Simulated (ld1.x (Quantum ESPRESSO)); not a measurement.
# Run report: K, pseudopotential generation

- system: potassium (K, Z = 19), core [Ar], reference valence 4s1 4p0, valence charge 1.
- method: PAW potential, revPBE, scalar-relativistic, made with ld1.x (Quantum ESPRESSO) 7.5

Input:
```
 &input
   title='K', zed=19., rel=1, dft='REVPBE', iswitch=3,
   config='[Ar] 3d-2 4s1 4p0',
   nld=3, rlderiv=4.20, eminld=-2.0, emaxld=5.0, deld=0.02
 /
 &inputp
   pseudotype=3, lpaw=.true., tm=.true., lloc=-1, rcloc=3.10,
   nlcc=.true., new_core_ps=.true., rcore=3.10,
   which_augfun='BESSEL', rmatch_augfun=2.40,
   file_pseudopw='K.UPF', file_wfcaegen='ae.wfc', file_wfcncgen='nc.wfc', file_beta='beta', file_chi='chi', file_wfcusgen='us.wfc'
 /
5
4S  1  0   1.00   0.00  3.15  3.45  0.0
4S  1  0   0.00   0.75  3.15  3.45  0.0
4P  2  1   0.00   0.00  3.65  3.85  0.0
4P  2  1   0.00   0.25  3.65  3.85  0.0
3D  3  2  -2.00   0.20  2.55  3.30  0.0
 &test
   configts(1)='4s1 4p0'
 /
```

Hardware: 1 CPU thread, shared host.

Command:
```bash
ld1.x < K.in > K.out
```

The program's output:
```
     Program LD1 v.7.5

     !!!!!!!!!!!!!!!!!!! WARNING !!!!!!!!!!!!!!!!!!!!!!!
     Message from routine ld1_readin:
     US requires at least two energies per channel 3D
     !!!!!!!!!!!!!!!!!!!!!!!!!!!!!!!!!!!!!!!!!!!!!!!!!!!
     --------------------------- All-electron run ----------------------------

     K
     scalar relativistic calculation

     atomic number is 19.00
     dft =REVPBE   lsd =0 sic =0 latt =0  beta=0.20 tr2=1.0E-14
     Exchange-correlation= REVPBE
                           (   1   4   4   4   0   0   0)
     mesh =1165 r(mesh) = 100.03909 a.u. xmin = -7.00 dx = 0.01250
     1 Ry =  13.60569312 eV, c = 137.03599908

     n l     nl                  e(Ry)          e(Ha)          e(eV)
     1 0     1S 1( 2.00)      -258.9186      -129.4593     -3522.7668
     2 0     2S 1( 2.00)       -25.9845       -12.9923      -353.5374
     2 1     2P 1( 6.00)       -20.5866       -10.2933      -280.0946
     3 0     3S 1( 2.00)        -2.6019        -1.3010       -35.4010
     3 1     3P 1( 6.00)        -1.3846        -0.6923       -18.8381
     4 0     4S 1( 1.00)        -0.1672        -0.0836        -2.2751
     4 1     4P 1( 0.00)        -0.0600        -0.0300        -0.8166

     final scf error:  4.0E-15 reached in  26 iterations

     Etot =   -1204.410916 Ry,    -602.205458 Ha,  -16386.845322 eV

     Ekin =    1211.634899 Ry,     605.817450 Ha,   16485.132619 eV
     Encl =   -2865.904408 Ry,   -1432.952204 Ha,  -38992.615891 eV
     Eh   =     516.814766 Ry,     258.407383 Ha,    7031.623108 eV
     Exc  =     -66.956174 Ry,     -33.478087 Ha,    -910.985159 eV

     normalization and overlap integrals

     s(1S/1S) =  1.000000  <r> =   0.0810  <r2> =    0.0088  r(max) =   0.0533
     s(2S/2S) =  1.000000  <r> =   0.3874  <r2> =    0.1779  r(max) =   0.3184
     s(2P/2P) =  1.000000  <r> =   0.3504  <r2> =    0.1523  r(max) =   0.2640
     s(3S/3S) =  1.000000  <r> =   1.2685  <r2> =    1.8630  r(max) =   1.0839
     s(3P/3P) =  1.000000  <r> =   1.4331  <r2> =    2.4417  r(max) =   1.1538
     s(4S/4S) =  1.000000  <r> =   5.0860  <r2> =   29.9430  r(max) =   4.2869
     s(4P/4P) =  1.000000  <r> =   7.3027  <r2> =   62.3162  r(max) =   5.7148

     ------------------------ End of All-electron run ------------------------

     --------------------- Generating PAW atomic setup --------------------

      Generating local potential from pseudized AE potential:
      Matching radius rcloc =   3.1000

      Local pseudo, rcloc= 3.097 Estimated cut-off energy=     2.58 Ry

      Computing core charge for nlcc:

       r > 3.14 : true rho core
      Core charge pseudized with two Bessel functions
      Integrated core pseudo-charge :   2.74
      Wfc-us  4S rcutus= 3.423  Estimated cut-off energy=    10.32 Ry
      Wfc-us  4S rcutus= 3.423  Estimated cut-off energy=     5.16 Ry
      Wfc-us  4P rcutus= 3.879  Estimated cut-off energy=    11.19 Ry
      Wfc-us  4P rcutus= 3.879  Estimated cut-off energy=     4.99 Ry
      Wfc-us  3D rcutus= 3.339  Estimated cut-off energy=    10.38 Ry

     Required augmentation: BESSEL   radius:    2.400000
     Suggested rho cutoff for augmentation:  17.06 Ry

 %%%%%%%%%%%%%%%%%%%%%%%%%%%%%%%%%%%%%%%%%%%%%%%%%%%%%%%%%%%%%%%%%%%%%%%%%%%%%%
     Error in routine new_paw_hamiltonian (1):
     negative rho
 %%%%%%%%%%%%%%%%%%%%%%%%%%%%%%%%%%%%%%%%%%%%%%%%%%%%%%%%%%%%%%%%%%%%%%%%%%%%%%

     stopping ...
```

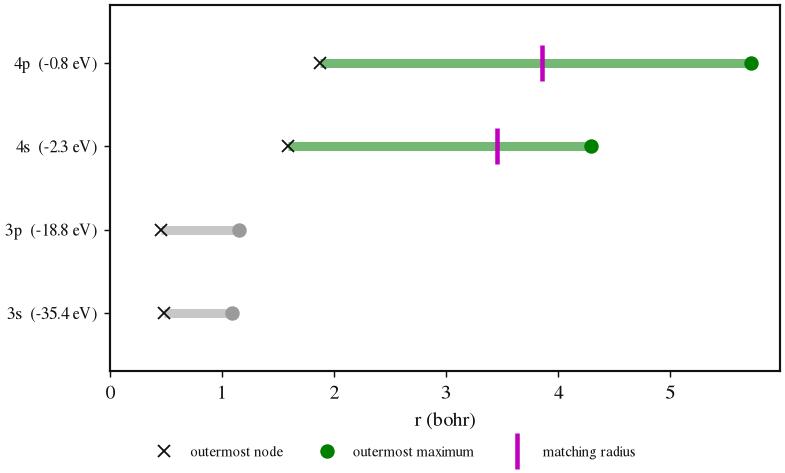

Figure 1. Outer shells of the all-electron reference atom: each bar runs from the outermost node (or the nucleus) to the outermost maximum of u(r); the tick is the radius chosen for the pseudo-wave. Shells without a tick have no pseudo-wave of their own. Levels, nodes and maxima are from ld1.x, scalar-relativistic.

- Radii against the shells: 4s: 3.45 bohr, between node and maximum; 4p: 3.85 bohr, between node and maximum.

Outcome:

```tsv
quantity	value
outcome	ended with an error
```

Diagnosis:

The generator stopped with the message “new_paw_hamiltonian: negative rho”. In words: the spherical valence density built from the smooth waves and the augmentation charge turned negative at some radius.

Cost: the calculation behind this lasted 0.17 s of wall time on one thread (processor not recorded).
